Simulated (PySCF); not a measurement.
Run report: C2F4, NMR shielding calculation

The run: NMR shielding calculation of C2F4 (tetrafluoroethene), SMILES FC(F)=C(F)F. Method and program: GIAO PBE0/pcSseg-1 NMR shielding, non-relativistic, gas phase (PySCF 2.14.0).

Some settings of this run were made unusual or wrong on purpose. The geometry comes from this level: GFN2-xTB. Figures and captions count atoms from 1; the log counts them from 0 in places.

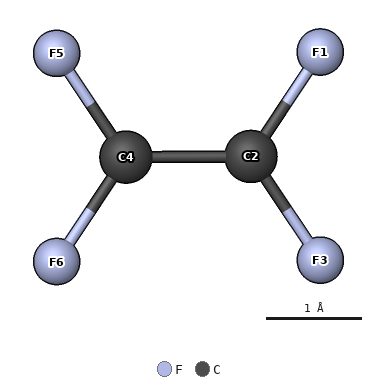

The structure (ball-and-stick view, seen on its broad side; atoms are numbered from 1 in the order of the input).

What the run reported

```csv
quantity,value
outcome,converged
total energy,−475.018037 hartree
HOMO,−7.63 eV
LUMO,0.64 eV
dipole moment,0.00 D
"isotropic shielding, F",311.3 to 311.4 ppm
"isotropic shielding, C",30.5 ppm
hardware,"1 CPU thread, shared host"
wall time,6.3 s
peak memory,0.44 GiB
```

What went wrong

Some settings of this run were drawn to be unusual or wrong. It converged; results that depend on the unusual settings are not reference values.

Input
```
{"job": {"kind": "nmr", "xc": "PBE0", "basis": "pcSseg-1", "pop": true, "scf": {"conv": 0.01, "max_cycle": 64}}, "charge": 0, "multiplicity": 1}
F     -1.607444    -0.596729     0.465765
C     -0.629634    -0.024823    -0.212556
F     -1.048963     0.490827    -1.353331
C      0.630883     0.025660     0.205139
F      1.049524    -0.490588     1.346250
F      1.608758     0.597645    -0.472841
```

The first line tells a small driver script what to run in PySCF; the rest is the geometry in Å.

Run as:
```bash
OMP_NUM_THREADS=1 python <driver script> task.json out
```

Log
```
final grid: 68832 points
cycle   1  E = -474.9089917691  dE =  1.105e+00  |g| = 8.231e-01  |ddm| = 2.328e+00
cycle   2  E = -474.7664205673  dE =  1.426e-01  |g| = 1.278e+00  |ddm| = 1.058e+00
cycle   3  E = -475.0176209113  dE = -2.512e-01  |g| = 5.586e-02  |ddm| = 6.792e-01
cycle   4  E = -475.0180366382  dE = -4.157e-04  |g| = 1.176e-02  |ddm| = 2.703e-02
converged SCF energy = -475.0180366382

GIAO shielding tensors (ppm)
atom      isotropic    diamagn.    paramagn.     s11        s22        s33       span
  0 F      311.303     470.861    -159.559    282.394    289.373    362.141     79.746
  1 C       30.479     248.321    -217.842      5.010     21.559     64.868     59.857
  2 F      311.313     470.844    -159.531    282.468    289.334    362.136     79.668
  3 C       30.463     248.325    -217.863      4.992     21.552     64.845     59.853
  4 F      311.308     470.864    -159.556    282.231    289.472    362.221     79.990
  5 F      311.363     470.844    -159.481    282.520    289.294    362.274     79.755
```

Hardware used: one thread of Arm Neoverse V2. The machine was shared with other jobs.
